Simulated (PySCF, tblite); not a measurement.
# C₂H₁₂Ge₂O₂Si: geometry, infrared bands and NMR shifts

Aim: predict the infrared bands and NMR shifts of C₂H₁₂Ge₂O₂Si (`C[CH2][GeH2][O][GeH2][O][SiH3]`).

Computed with tblite 0.8.0 and PySCF 2.14.0, with density-fitted response routines of our own, on a single molecule in the gas phase. Atoms are numbered from 0 throughout.

### Step 1. The starting structure

19 atoms, charge 0, multiplicity 1; geometry from: force field or distance geometry start.

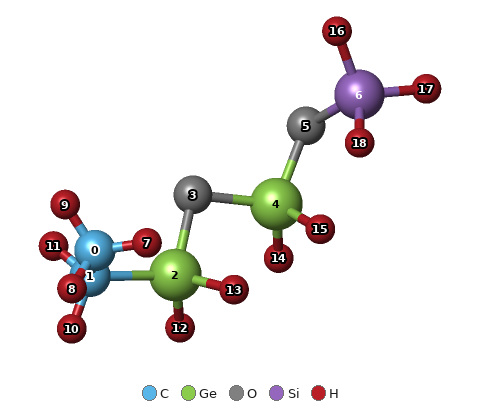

The starting geometry (carbon blue, germanium green, oxygen grey, silicon purple, hydrogen red), atoms numbered; sticks join atoms by distance.

### Step 2. Optimising the geometry with GFN2-xTB

What the job is given:

```
{"job": {"kind": "relax", "xc": "GFN2-xTB", "basis": "xTB"}, "charge": 0, "multiplicity": 1}
C     -3.126700     0.904200    -0.033500
C     -2.758800    -0.514900    -0.417700
Ge    -0.999000    -1.013400     0.255600
O      0.314600    -0.454500    -0.848800
Ge     1.816500    -0.884000     0.060300
O      3.252800    -0.251400    -0.814400
Si     3.790700     1.157800     0.023400
H     -2.410000     1.353000     0.690500
H     -4.134800     0.865900     0.454800
H     -3.231300     1.531900    -0.946100
H     -3.528000    -1.201400     0.029700
H     -2.802700    -0.591100    -1.511300
H     -0.858100    -2.547400     0.464300
H     -0.674600    -0.368500     1.631000
H      1.886700    -2.403300     0.279500
H      1.711100    -0.229600     1.486900
H      3.755500     2.345200    -0.825400
H      5.146700     0.940200     0.554600
H      2.839500     1.370500     1.138800
```

The run is started by

```sh
> OMP_NUM_THREADS=1 python probes_run.py task.json out
```

This one command runs all jobs of the session in turn.

Log:

```text
step      E/eV     max force
  0    -658.04918    2.166
  1    -658.21921    1.581
  2    -658.37374    1.155
  3    -658.43975    0.943
  4    -658.54219    0.627
  5    -658.57218    0.637
  6    -658.66493    0.645
  7    -658.70477    0.563
  8    -658.75236    0.413
  9    -658.78332    0.437
 10    -658.81532    0.431
 11    -658.84491    0.464
 12    -658.88072    0.449
 13    -658.91676    0.430
 14    -658.94723    0.324
 15    -658.96830    0.379
 16    -658.98625    0.328
 17    -659.00777    0.428
 18    -659.03161    0.414
 19    -659.05358    0.458
 20    -659.07289    0.403
 21    -659.08728    0.327
 22    -659.09764    0.326
 23    -659.10731    0.317
 24    -659.11492    0.308
 25    -659.12241    0.221
 26    -659.12854    0.237
 27    -659.13415    0.166
 28    -659.13766    0.180
 29    -659.14246    0.233
 30    -659.14651    0.214
 31    -659.15151    0.194
 32    -659.15614    0.208
 33    -659.15971    0.148
 34    -659.16254    0.185
 35    -659.16572    0.149
 36    -659.17107    0.262
 37    -659.17656    0.272
 38    -659.18158    0.175
 39    -659.18554    0.136
 40    -659.18950    0.184
 41    -659.19476    0.278
 42    -659.20168    0.303
 43    -659.20892    0.237
 44    -659.21381    0.150
 45    -659.21410    0.229
 46    -659.21823    0.149
 47    -659.22006    0.104
 48    -659.22368    0.094
 49    -659.22540    0.092
 50    -659.22727    0.103
 51    -659.22881    0.100
 52    -659.23058    0.090
 53    -659.23223    0.097
 54    -659.23370    0.080
 55    -659.23498    0.091
 56    -659.23629    0.116
 57    -659.23798    0.102
 58    -659.24096    0.084
 59    -659.24270    0.111
 60    -659.24425    0.110
 61    -659.24551    0.088
 62    -659.24714    0.086
 63    -659.24948    0.111
 64    -659.25260    0.161
 65    -659.25629    0.191
 66    -659.26073    0.232
 67    -659.25862    0.280
 68    -659.27002    0.196
 69    -659.27511    0.173
 70    -659.28709    0.217
 71    -659.29018    0.145
 72    -659.29473    0.122
 73    -659.30509    0.212
 74    -659.31163    0.244
 75    -659.32333    0.230
 76    -659.33106    0.199
 77    -659.33700    0.197
 78    -659.33990    0.227
 79    -659.34399    0.180
 80    -659.34658    0.097
 81    -659.34985    0.089
 82    -659.35261    0.150
 83    -659.35641    0.162
 84    -659.36021    0.150
 85    -659.36400    0.138
 86    -659.36720    0.127
 87    -659.37076    0.118
 88    -659.37379    0.117
 89    -659.37639    0.122
 90    -659.37874    0.115
 91    -659.38048    0.098
 92    -659.38157    0.090
 93    -659.38228    0.052
 94    -659.38285    0.051
 95    -659.38345    0.056
 96    -659.38408    0.050
 97    -659.38462    0.050
 98    -659.38510    0.048
 99    -659.38552    0.038
100    -659.38587    0.038
101    -659.38626    0.041
102    -659.38687    0.056
103    -659.38789    0.067
104    -659.38928    0.073
105    -659.39061    0.086
106    -659.39156    0.081
107    -659.39244    0.084
108    -659.39367    0.073
109    -659.39526    0.096
110    -659.39669    0.097
111    -659.39790    0.079
112    -659.39871    0.055
113    -659.39957    0.053
114    -659.40021    0.055
115    -659.40075    0.064
116    -659.40111    0.058
117    -659.40152    0.052
118    -659.40211    0.057
119    -659.40276    0.054
120    -659.40326    0.036
121    -659.40363    0.038
122    -659.40396    0.049
123    -659.40436    0.059
124    -659.40495    0.055
125    -659.40558    0.055
126    -659.40629    0.067
127    -659.40735    0.080
128    -659.40866    0.091
129    -659.41021    0.084
130    -659.41194    0.096
131    -659.41420    0.094
132    -659.41396    0.382
133    -659.41974    0.122
134    -659.42440    0.132
135    -659.43187    0.382
136    -659.44013    0.275
137    -659.44526    0.279
138    -659.44883    0.285
139    -659.44982    0.298
140    -659.45734    0.140
141    -659.46112    0.135
142    -659.46536    0.156
143    -659.46976    0.177
144    -659.47276    0.156
145    -659.47601    0.117
146    -659.47866    0.161
147    -659.48202    0.146
148    -659.48521    0.138
149    -659.48961    0.161
150    -659.49396    0.132
151    -659.49831    0.138
152    -659.50198    0.116
153    -659.50560    0.125
154    -659.50894    0.115
155    -659.51209    0.114
156    -659.51549    0.128
157    -659.51843    0.116
158    -659.52037    0.149
159    -659.52102    0.121
160    -659.52303    0.073
161    -659.52418    0.088
162    -659.52622    0.098
163    -659.52853    0.095
164    -659.53148    0.099
165    -659.53455    0.101
166    -659.53751    0.111
167    -659.54008    0.127
168    -659.54257    0.144
169    -659.54523    0.135
170    -659.54801    0.106
171    -659.55043    0.105
172    -659.55238    0.080
173    -659.55378    0.078
174    -659.55497    0.068
175    -659.55583    0.077
176    -659.55701    0.069
177    -659.55804    0.061
178    -659.55880    0.043
179    -659.55920    0.027
180    -659.55941    0.029
181    -659.55957    0.031
182    -659.55974    0.030
183    -659.55989    0.018
184    -659.55998    0.019
185    -659.56004    0.017
186    -659.56009    0.017
187    -659.56014    0.014
188    -659.56019    0.015
189    -659.56024    0.020
190    -659.56030    0.024
191    -659.56039    0.030
192    -659.56052    0.040
193    -659.56075    0.048
194    -659.56109    0.049
195    -659.56149    0.046
196    -659.56190    0.050
197    -659.56227    0.048
198    -659.56266    0.045
199    -659.56310    0.045
200    -659.56357    0.049
201    -659.56403    0.052
202    -659.56451    0.055
203    -659.56499    0.052
204    -659.56541    0.067
205    -659.56598    0.043
206    -659.56660    0.035
207    -659.56717    0.051
208    -659.56761    0.062
209    -659.56799    0.031
210    -659.56825    0.039
211    -659.56843    0.043
212    -659.56868    0.039
213    -659.56899    0.040
214    -659.56947    0.058
215    -659.57010    0.085
216    -659.57080    0.096
217    -659.57134    0.089
218    -659.57229    0.063
219    -659.57303    0.038
220    -659.57358    0.035
221    -659.57418    0.038
222    -659.57474    0.050
223    -659.57553    0.063
224    -659.57676    0.081
225    -659.57864    0.089
226    -659.58194    0.119
227    -659.58418    0.129
228    -659.58727    0.126
229    -659.59007    0.130
230    -659.59242    0.104
231    -659.59306    0.157
232    -659.59447    0.153
233    -659.59666    0.101
234    -659.59815    0.072
235    -659.60137    0.082
236    -659.60418    0.131
237    -659.60606    0.117
238    -659.60723    0.076
239    -659.60810    0.093
240    -659.60849    0.054
241    -659.60877    0.055
242    -659.60903    0.038
243    -659.60929    0.041
244    -659.60957    0.050
245    -659.60975    0.034
246    -659.60996    0.032
247    -659.61014    0.023
248    -659.61028    0.025
249    -659.61040    0.027
250    -659.61052    0.024
251    -659.61063    0.027
252    -659.61074    0.022
253    -659.61084    0.026
254    -659.61091    0.020
255    -659.61098    0.021
256    -659.61106    0.017
257    -659.61114    0.024
258    -659.61123    0.029
259    -659.61132    0.021
260    -659.61141    0.018
261    -659.61148    0.016
262    -659.61155    0.018
263    -659.61162    0.023
264    -659.61170    0.025
265    -659.61181    0.032
266    -659.61197    0.041
267    -659.61221    0.045
268    -659.61250    0.053
269    -659.61285    0.045
270    -659.61316    0.049
271    -659.61356    0.060
272    -659.61395    0.046
273    -659.61450    0.045
274    -659.61471    0.037
275    -659.61494    0.032
276    -659.61508    0.027
277    -659.61520    0.025
278    -659.61533    0.039
279    -659.61544    0.027
280    -659.61551    0.022
281    -659.61557    0.019
282    -659.61564    0.021
283    -659.61570    0.020
284    -659.61573    0.013
285    -659.61575    0.013
286    -659.61577    0.009
```

Step by step: (not every step is listed)

| step | energy from step 0 (eV) | largest force (eV/Å) |
| --- | --- | --- |
| 0 | 0.0000 | 2.1661 |
| 1 | -0.1700 | 1.5810 |
| 2 | -0.3246 | 1.1549 |
| 3 | -0.3906 | 0.9427 |
| 4 | -0.4930 | 0.6272 |
| 5 | -0.5230 | 0.6367 |
| 6 | -0.6158 | 0.6454 |
| 7 | -0.6556 | 0.5627 |
| 8 | -0.7032 | 0.4130 |
| 35 | -1.1165 | 0.1491 |
| 62 | -1.1980 | 0.0857 |
| 89 | -1.3272 | 0.1225 |
| 116 | -1.3519 | 0.0580 |
| 143 | -1.4206 | 0.1772 |
| 170 | -1.4988 | 0.1062 |
| 197 | -1.5131 | 0.0485 |
| 224 | -1.5276 | 0.0806 |
| 251 | -1.5615 | 0.0266 |
| 278 | -1.5661 | 0.0389 |
| 281 | -1.5664 | 0.0190 |
| 282 | -1.5665 | 0.0206 |
| 283 | -1.5665 | 0.0203 |
| 284 | -1.5666 | 0.0133 |
| 285 | -1.5666 | 0.0127 |
| 286 | -1.5666 | 0.0091 |

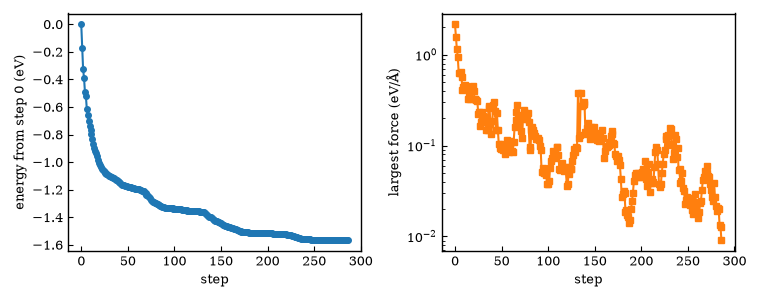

Energy and largest force along the relaxation.

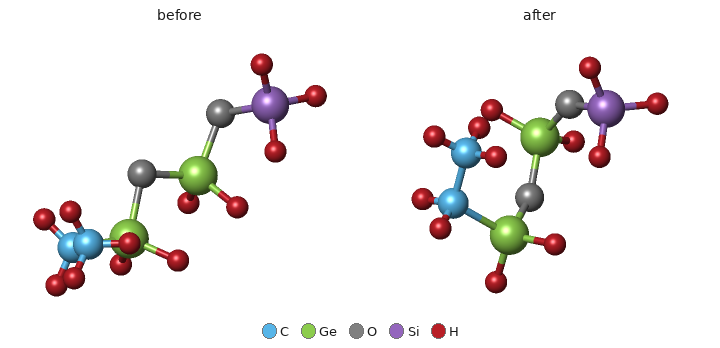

The geometry before (left) and after (right).

Distances of close pairs at the start and the end, largest changes first:

| bond | before (Å) | after (Å) | change (Å) |
| --- | --- | --- | --- |
| O5–Si6 | 1.725 | 1.625 | -0.101 |
| O3–Ge4 | 1.807 | 1.718 | -0.090 |
| Ge4–H15 | 1.573 | 1.500 | -0.074 |
| Ge4–O5 | 1.797 | 1.729 | -0.067 |
| Ge2–O3 | 1.805 | 1.763 | -0.042 |
| Ge2–H12 | 1.555 | 1.513 | -0.041 |
| Ge2–H13 | 1.553 | 1.514 | -0.039 |
| C1–Ge2 | 1.949 | 1.985 | +0.036 |

The next job starts from the end point, and lists it.

### Step 3. Infrared spectrum with GFN2-xTB

What the job is given:

```
{"job": {"kind": "ir", "xc": "GFN2-xTB", "basis": "xTB"}, "charge": 0, "multiplicity": 1}
C     -1.522836     0.793715    -0.930809
C     -2.199942    -0.378043    -0.231393
Ge    -1.147458    -1.093573     1.292220
O      0.419626    -1.677209     0.733693
Ge     1.720990    -1.380041    -0.347392
O      2.145129     0.296518    -0.333738
Si     2.137994     1.654225     0.558978
H     -0.541727     0.499008    -1.306142
H     -1.383362     1.626499    -0.242816
H     -2.121339     1.139693    -1.772596
H     -3.180314    -0.075362     0.141145
H     -2.361712    -1.193399    -0.941024
H     -1.713455    -2.354316     1.909257
H     -0.844609    -0.092108     2.386646
H      1.312157    -1.644099    -1.771213
H      2.865356    -2.184767     0.192540
H      2.012442     2.703510    -0.452002
H      3.396788     1.705121     1.302984
H      0.996467     1.663877     1.483973
```

Log:

```text
mode    cm-1     km/mol
  1      13.7      0.58
  2      50.7      0.22
  3      58.1      1.76
  4      62.2      4.96
  5      70.3      0.62
  6      78.9      0.76
  7     109.1      4.23
  8     159.5      6.79
  9     212.0      1.30
 10     234.2     24.67
 11     267.2      3.54
 12     323.5      8.51
 13     412.8     23.79
 14     435.3     84.67
 15     514.7     95.97
 16     542.7     10.16
 17     591.2     52.70
 18     603.6     71.73
 19     613.0    414.27
 20     621.2    262.75
 21     632.8     48.91
 22     691.1    156.63
 23     721.6    270.52
 24     752.5    138.12
 25     755.3    240.02
 26     783.0    202.19
 27     790.2    186.75
 28     805.0    195.94
 29     825.3    302.42
 30     942.9    278.85
 31     959.2     29.82
 32    1003.4     10.68
 33    1062.0      9.37
 34    1221.4      4.09
 35    1246.2      3.73
 36    1411.3      1.01
 37    1447.7      0.58
 38    1489.7      6.74
 39    1497.2      3.62
 40    1860.4    230.14
 41    1920.0    234.38
 42    1925.1    649.23
 43    1967.8    463.52
 44    2180.8    351.05
 45    2244.1    325.89
 46    2254.7    205.33
 47    2940.8     29.77
 48    2960.0     22.59
 49    2992.1     44.70
 50    3009.4     45.81
 51    3015.6     24.03
```

Which atoms move in the most intense modes:

| cm⁻¹ | km/mol | atoms |
| --- | --- | --- |
| 613 | 414.3 | H13 57 %, O3 15 % |
| 722 | 270.5 | H14 26 %, H15 22 %, O3 15 % |
| 825 | 302.4 | H16 27 %, H17 27 %, H18 24 % |
| 943 | 278.9 | O5 70 %, Si6 19 % |
| 1925 | 649.2 | H12 58 %, H13 39 % |
| 1968 | 463.5 | H15 89 % |
| 2181 | 351.1 | H18 94 % |
| 2244 | 325.9 | H17 91 % |

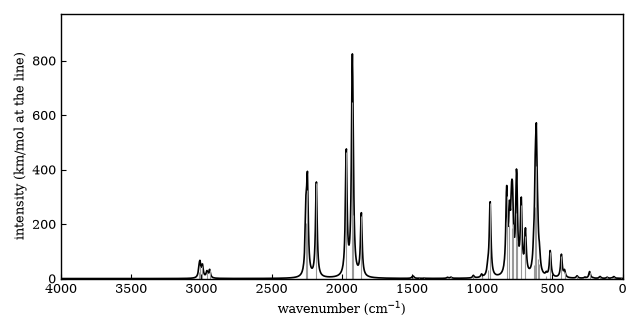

The infrared spectrum from these modes, unscaled. Lines are broadened to a width of 14 cm⁻¹ (Lorentzian).

### Step 4. NMR shieldings: PBE0/pcSseg-1

The job, as its differences from that of step 3:

```diff
@@ -1,2 +1,2 @@
-{"job": {"kind": "ir", "xc": "GFN2-xTB", "basis": "xTB"}, "charge": 0, "multiplicity": 1}
+{"job": {"kind": "nmr", "xc": "PBE0", "basis": "pcSseg-1"}, "charge": 0, "multiplicity": 1}
 C     -1.522836     0.793715    -0.930809
```

Level: GIAO PBE0/pcSseg-1 NMR shielding, non-relativistic, gas phase.

Log:

```text
coarse grid: 71632 points
cycle   1  E = -4675.7689406433  dE = -7.073e-01  |g| = 1.654e+00  |ddm| = 4.097e+00
cycle   2  E = -4675.1944170891  dE =  5.745e-01  |g| = 2.365e+00  |ddm| = 2.453e+00
cycle   3  E = -4676.0527769439  dE = -8.584e-01  |g| = 3.846e-01  |ddm| = 1.887e+00
cycle   4  E = -4676.0771638874  dE = -2.439e-02  |g| = 1.089e-01  |ddm| = 3.091e-01
cycle   5  E = -4676.0784503021  dE = -1.286e-03  |g| = 3.837e-02  |ddm| = 8.561e-02
cycle   6  E = -4676.0787170677  dE = -2.668e-04  |g| = 8.723e-03  |ddm| = 3.034e-02
cycle   7  E = -4676.0787276939  dE = -1.063e-05  |g| = 2.431e-03  |ddm| = 6.502e-03
cycle   8  E = -4676.0787289315  dE = -1.238e-06  |g| = 5.306e-04  |ddm| = 2.201e-03
final grid: 147304 points
cycle   9  E = -4676.0787890385  dE = -1.015e-07  |g| = 6.322e-04  |ddm| = 2.179e-03
cycle  10  E = -4676.0787889702  dE =  6.829e-08  |g| = 8.603e-04  |ddm| = 1.093e-03
cycle  11  E = -4676.0787891168  dE = -1.466e-07  |g| = 1.052e-04  |ddm| = 6.312e-04
cycle  12  E = -4676.0787891186  dE = -1.809e-09  |g| = 1.967e-05  |ddm| = 7.608e-05
cycle  13  E = -4676.0787891187  dE = -7.640e-11  |g| = 5.556e-06  |ddm| = 1.987e-05
converged SCF energy = -4676.0787891187

GIAO shielding tensors (ppm)
atom      isotropic    diamagn.    paramagn.     s11        s22        s33       span
  0 C      175.238     251.520     -76.282    167.673    172.409    185.632     17.959
  1 C      171.596     252.758     -81.162    161.962    174.542    178.285     16.323
  2 Ge    1327.652    2755.988   -1428.335   1188.445   1298.486   1496.026    307.581
  3 O      305.174     410.103    -104.930    221.488    314.251    379.781    158.293
  4 Ge    1338.515    2756.603   -1418.087   1301.362   1318.077   1396.108     94.746
  5 O      305.272     405.401    -100.128    235.263    287.101    393.453    158.190
  6 Si     389.070     880.695    -491.625    349.696    354.369    463.146    113.450
  7 H       30.101      35.486      -5.385     24.375     30.112     35.816     11.442
  8 H       30.303      33.611      -3.308     26.683     28.201     36.026      9.343
  9 H       30.101      30.414      -0.314     24.684     27.433     38.185     13.501
 10 H       30.747      29.926       0.820     25.366     28.519     38.355     12.990
 11 H       30.240      31.290      -1.050     26.018     28.156     36.548     10.530
 12 H       26.259      28.599      -2.340     18.994     21.671     38.111     19.117
 13 H       26.162      30.338      -4.175     19.584     22.386     36.517     16.933
 14 H       26.232      29.670      -3.439     20.019     20.939     37.737     17.717
 15 H       26.293      28.032      -1.739     19.187     20.673     39.018     19.831
 16 H       26.510      30.131      -3.621     23.297     24.246     31.987      8.690
 17 H       26.454      28.887      -2.433     22.760     24.244     32.359      9.599
 18 H       26.291      32.483      -6.192     22.040     27.457     29.376      7.336
```

Run time: 1.8 min. Hardware: 1 thread of Arm Neoverse N1, shared host; peak memory 1.1 GiB.

Shifts follow as δ = σ(reference) − σ, with reference shieldings (ppm) from runs at the same level and on the same kind of geometry: ¹H TMS 31.72, ¹³C TMS 186.9, ²⁹Si TMS 349.2, ¹⁷O H2O 336.1, ⁷³Ge GeMe4 1331. The references are single molecules in the gas phase, so shifts against H2O, NH3, PH3, H3PO4 or CFCl3 are not on the usual liquid scales and can be off by tens of ppm. Atoms listed in one row are averaged.

| atoms | environment | σ (ppm) | δ (ppm) |
| --- | --- | --- | --- |
| C1 | sp3 CH2 bonded to Ge | 171.6 | 15.3 |
| C0 | methyl carbon | 175.2 | 11.7 |
| H12, H13 | hydrogen on a germanium bonded to C, O | 26.21 | 5.51 |
| H14, H15 | hydrogen on a germanium bonded to 2 O | 26.26 | 5.45 |
| H16, H17, H18 | hydrogen on a silicon bonded to O | 26.42 | 5.30 |
| H7, H8, H9 | hydrogen on a methyl carbon | 30.17 | 1.55 |
| H10, H11 | hydrogen on an sp3 CH2 bonded to Ge | 30.49 | 1.22 |
| Ge2 | germanium bonded to C, O, 2 H | 1328 | 3 |
| Ge4 | germanium bonded to 2 O, 2 H | 1339 | -8 |
| O3 | oxygen bonded to 2 Ge | 305.2 | 30.9 |
| O5 | oxygen bonded to Ge, Si | 305.3 | 30.8 |
| Si6 | silicon bonded to O, 3 H | 389.1 | -39.9 |

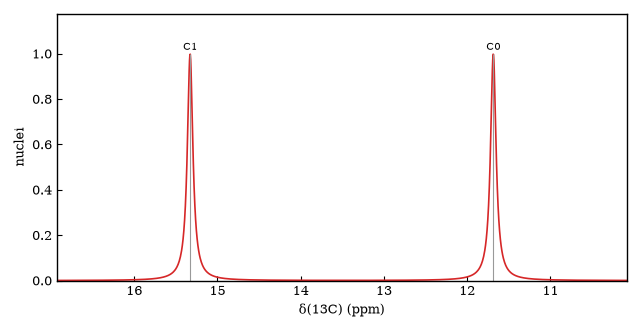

¹³C lines at the computed shifts, without couplings. Lines are broadened to a width of 0.08 ppm (Lorentzian).

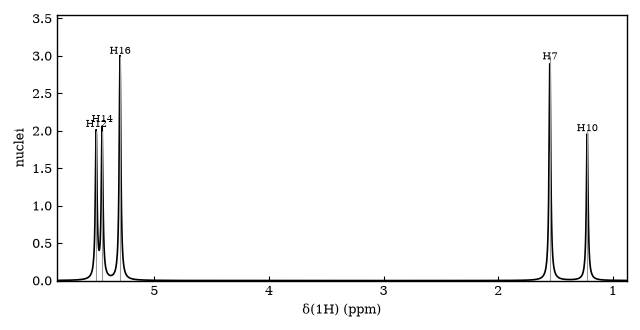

¹H lines at the computed shifts, without couplings. Lines are broadened to a width of 0.02 ppm (Lorentzian).

The run also stored atomic charges by several schemes (e):

| atoms | Mulliken | IAO | Hirshfeld | ESP fit |
| --- | --- | --- | --- | --- |
| C0 | -0.30 | -0.41 | -0.12 | 0.00 |
| C1 | -0.55 | -0.51 | -0.14 | -0.17 |
| Ge2 | 0.72 | 0.86 | 0.41 | 0.46 |
| O3 | -0.94 | -0.84 | -0.35 | -0.46 |
| Ge4 | 1.02 | 1.08 | 0.48 | 0.59 |
| O5 | -0.85 | -0.87 | -0.33 | -0.48 |
| Si6 | 0.73 | 0.88 | 0.37 | 0.60 |

ESP fit charges:

C0 0.00; C1 -0.17; Ge2 0.46; O3 -0.46; Ge4 0.59; O5 -0.48; Si6 0.60; H7 0.01; H8 0.01; H9 0.02; H10 0.05; H11 0.06; H12 -0.10; H13 -0.08; H14 -0.07; H15 -0.07; H16 -0.14; H17 -0.12; H18 -0.12

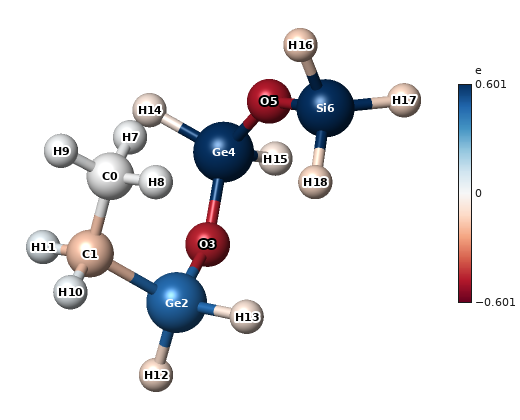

ESP fit charges, as colours on the atoms.

Mayer bond orders: C0–C1 1.04, C1–Ge2 0.93, Ge2–O3 0.75, O3–Ge4 0.84, Ge4–O5 0.74, O5–Si6 0.95.

### Step 5. Outcome

| quantity | value |
| --- | --- |
| strongest single infrared mode (GFN2-xTB) | 1925 cm⁻¹, 649 km/mol |
| zero-point energy (GFN2-xTB) | 77.6 kcal/mol |
| ¹³C shifts against TMS (PBE0/pcSseg-1) | 15.3, 11.7 ppm |
| ¹H shifts against TMS (PBE0/pcSseg-1, means over atoms taken as alike) | 5.51, 5.45, 5.30, 1.55, 1.22 ppm |
| ⁷³Ge shifts against GeMe4 (PBE0/pcSseg-1) | 3, -8 ppm |
| ¹⁷O shifts against H2O (PBE0/pcSseg-1) | 30.9, 30.8 ppm |
| ²⁹Si shifts against TMS (PBE0/pcSseg-1) | -39.9 ppm |

What this shows: Over 286 steps the energy fell by 1.567 eV; of the close pairs, O5–Si6 changed most, 1.725 to 1.625 Å. No mode is imaginary among the 51: a minimum at this level. The strongest single mode, at 1925 cm⁻¹, moves mainly H12 and H13. GFN2-xTB is a fitted tight-binding method: band positions and strengths are rough. Its intensities can rank the bands wrongly. At PBE0/pcSseg-1: The largest span, 308 ppm, is at Ge2, where the paramagnetic term is -1428 ppm. Spin-orbit coupling is left out, which matters for shieldings and couplings at and beside the heavy atoms.
